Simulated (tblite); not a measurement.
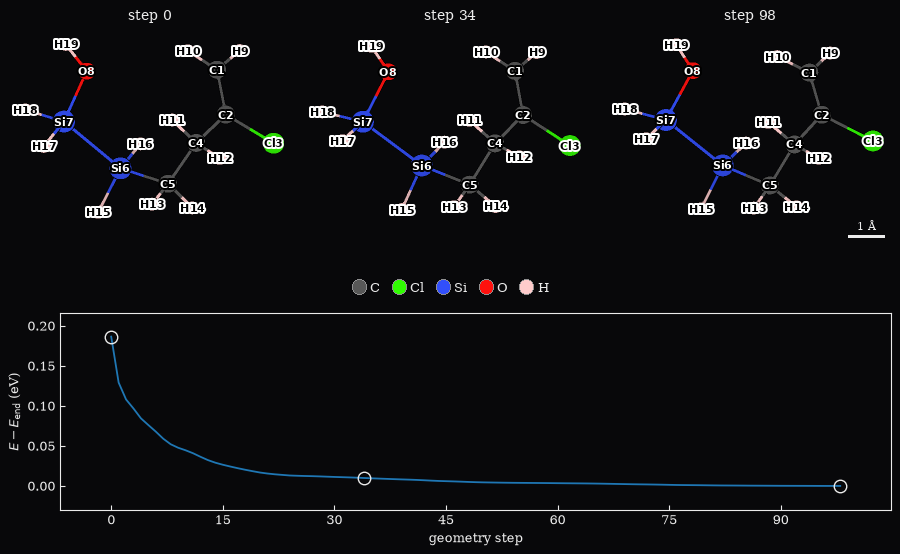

Frames of a relaxation of C4H11ClOSi2, marked on the history of the run. A ball-and-stick model, seen face on.

Method: GFN2-xTB geometry optimisation, gas phase (tblite 0.8.0). 

Question: Describe the path.

Answer: The largest moves after the best rigid fit, 0.36 Å, are those of H10 and H19. By element the largest moves are H 0.36 Å, O 0.27 Å, C 0.24 Å, Cl 0.17 Å, Si 0.11 Å. Among the contacts that change: C5–Si6 1.862 → 1.911 Å, Si6–H16 1.497 → 1.469 Å, C4–C5 1.553 → 1.532 Å, Si7–O8 1.658 → 1.637 Å. Among the angles between lasting bonds that change: Si6–Si7–O8 111.5° → 104.5°, Si6–Si7–H17 110.1° → 116.1°, Si7–O8–H19 115.9° → 121.4°. Among other motions, groups turn about Si7–O8 by about 30°. The energy falls by 0.186 eV in 98 geometry steps. Cost: 1.6 s on 1 thread of Arm Neoverse N1, on a shared host. From step 0 to 34: H19 moves most (0.26 Å), energy −0.177 eV. From step 34 to 98: H10 moves most (0.30 Å), energy −0.010 eV.

| step | E − E(0), eV |
| --- | --- |
| 0 | 0.0000 |
| 1 | -0.0574 |
| 2 | -0.0785 |
| 3 | -0.0898 |
| 4 | -0.1021 |
| 5 | -0.1105 |
| 6 | -0.1187 |
| 7 | -0.1275 |
| 8 | -0.1344 |
| 9 | -0.1388 |
| 10 | -0.1419 |
| 15 | -0.1600 |
| 19 | -0.1680 |
| 24 | -0.1734 |
| 29 | -0.1749 |
| 33 | -0.1761 |
| 38 | -0.1780 |
| 42 | -0.1793 |
| 47 | -0.1811 |
| 52 | -0.1823 |
| 56 | -0.1827 |
| 61 | -0.1831 |
| 66 | -0.1836 |
| 70 | -0.1843 |
| 75 | -0.1851 |
| 79 | -0.1855 |
| 84 | -0.1860 |
| 89 | -0.1862 |
| 93 | -0.1863 |
| 98 | -0.1865 |
